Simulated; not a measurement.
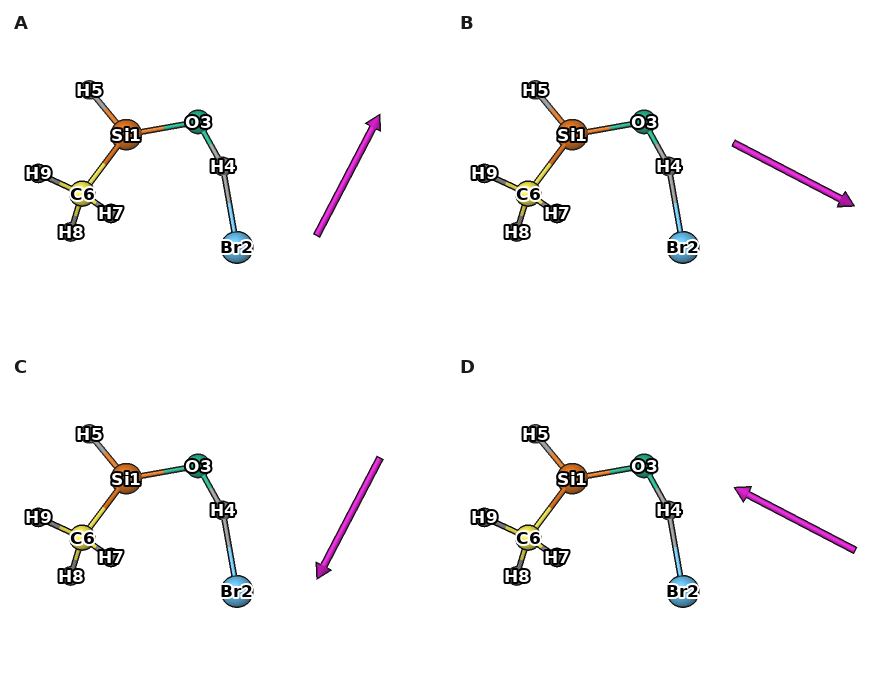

The same molecule four times, each with an arrow. Computed geometry: PBE0-D4/def2-TZVP saddle-point search. Method: RKS PBE0-D4/def2-TZVP.

Which arrow points along the dipole moment, from the negative to the positive end?

D. The dipole moment is 8.37 D; it points from the side of Br2 to the side of H5, H9 (the outermost atoms at the two ends).

Cost: a run of the PBE0-D4/def2-TZVP vibrational analysis behind this (9 atoms in its input) needed 2 min (wall time) on 4 threads of Arm Neoverse V1. The host was shared with other jobs. The program was a development build.
